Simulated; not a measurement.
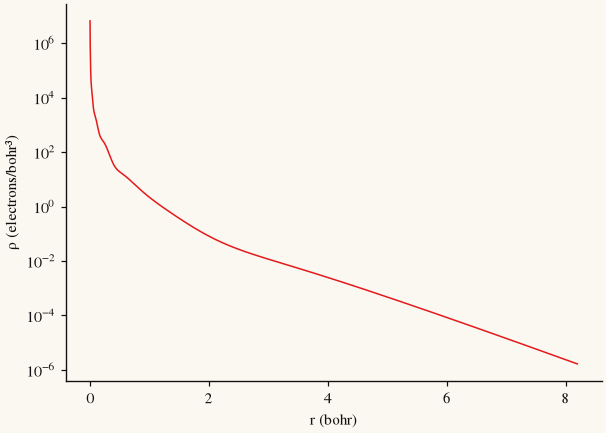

The rutherfordium ion Rf⁺ in the configuration [Rn] 5f14 6d1 7s2 (open shells shared over both j by 2j + 1). Level of theory: Dirac Kohn-Sham, PBEsol, spin-unpolarised, spherical densities, finite nucleus. Computed with the in-house radial solver.

The plot shows the electron density ρ(r) on a logarithmic scale.

What does the plot show?

Answer. The density falls from 6.5×10⁶ electrons/bohr³ at the inner end (r = 0.00048 bohr) to 0.001 at r = 4.56 bohr, a common measure of the size of an atom or ion. The steps in the slope mark the shells; the radial density has its minima at 0.015, 0.061, 0.17 and 0.49 bohr.

Cost: the run behind this took 0.29 s of wall time on one thread (processor not recorded).
